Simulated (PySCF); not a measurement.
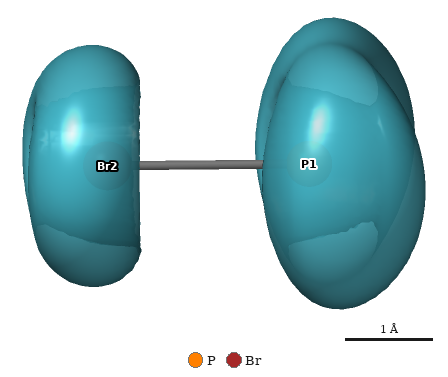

PBr (charge −1, doublet). Isosurface of the electron localisation function at 0.8 (cyan), seen from one side. Core shells and regions of very low density are left out.

Theory: PBE0/def2-TZVPPD, non-relativistic Hamiltonian with scalar-relativistic core potentials where named, at a bond length of 2.324 Å (PySCF 2.14.0).

| atom | x (Å) | y (Å) | z (Å) |
| --- | --- | --- | --- |
| P | 0.0000 | 0.0000 | -1.6690 |
| Br | 0.0000 | 0.0000 | 0.6550 |

### Describe the localisation domains.

At this value the surface marks out one ring or bowl of non-bonding electrons around Br and one ring or bowl of non-bonding electrons around P.

Values along some short contacts:
P–Br (2.32 Å): the ELF peaks at about 0.75 between the atoms; a covalent bond.
